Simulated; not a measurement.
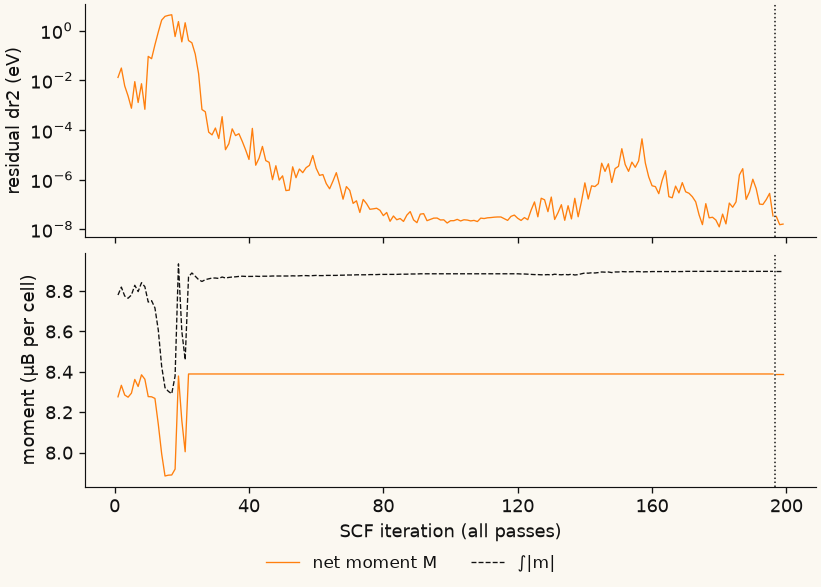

The plot shows the SCF iterations of a calculation: density residual dr2, magnetic moments. The dotted line parts a first SCF on fewer bands from the closing SCF on all bands, which starts from the first one's density. The run starts from the density of an earlier run. dr2 is the charge part; the magnetisation has a residual of its own.

KNdSe2 (amorphous cell, 8 atoms in the cell); the program, DFT, PAW plane waves, PBE+U; cutoff 420 eV, 4×3×3 k-mesh, cold smearing of 0.0128 eV, collinear spins, U = 2.97 eV on Nd f.

Question: How did this run end?

Answer: The run converged; it took 199 iterations in all. There are 2 passes, of 196 and 3 iterations. In pass 1 (steps counted along the axis), the residual falls unevenly and jumps up by a factor of two or more 48 times on the way down, most sharply at step 10 (by a factor of about 100). The program keeps the magnetisation out of the quasi-Newton mixer until iteration 17 and then restarts the mixer with it. The state reached needn't be the lowest one.

Question: How do the moments develop?

Answer: The net moment goes from 8.3 to 8.4 μB per cell. ∫|m| ends at 8.9 μB.

Cost: the run behind this (8 atoms in its input) took 18 min of wall time on one thread (processor not recorded). The program was a development build.
